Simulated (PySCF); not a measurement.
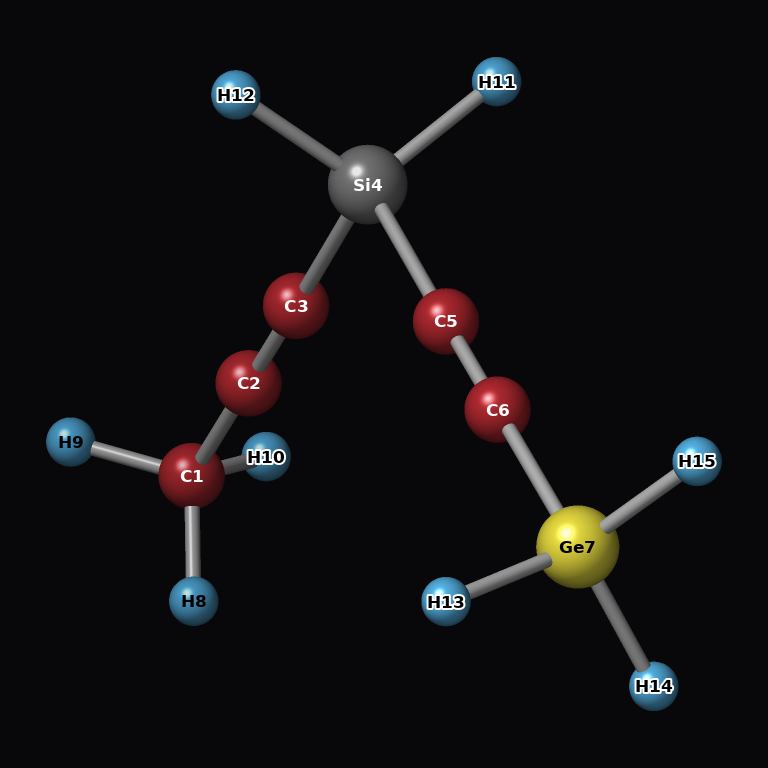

The computed structure is the end point of a GFN2-xTB optimisation. No frequency run is at hand to confirm it as a minimum. Method: B3LYP/pcJ-1 (pcSseg-1 on Ge) indirect spin-spin coupling, non-relativistic, gas phase (PySCF 2.14.0). Isotopes: 13C, 1H, 29Si.

Give the spin–spin coupling constants of these pairs, with the number of bonds between them: C3/Si4, Si4/C5, Si4/H11, Si4/H12, C2/Si4, Si4/C6, C1/Si4.

| pair | bonds apart | J (Hz) |
| --- | --- | --- |
| C3, Si4 | 1 | −110.5 |
| Si4, C5 | 1 | −95.9 |
| Si4, H11 | 1 | −251.8 |
| Si4, H12 | 1 | −251.8 |
| C2, Si4 | 2 | −23.7 |
| Si4, C6 | 2 | −17.5 |
| C1, Si4 | 3 | −2.1 |

The geometry is semi-empirical. Around Ge, Si such bond lengths and angles can be off by a tenth of an ångström or more and by several degrees, and values that hang on the shape move with them.

Time and hardware: the PySCF run behind this (15 atoms in its input) took 3.4 min of wall time on one thread of Arm Neoverse N1, with a peak memory of 1.2 GiB. The host was shared with other jobs.
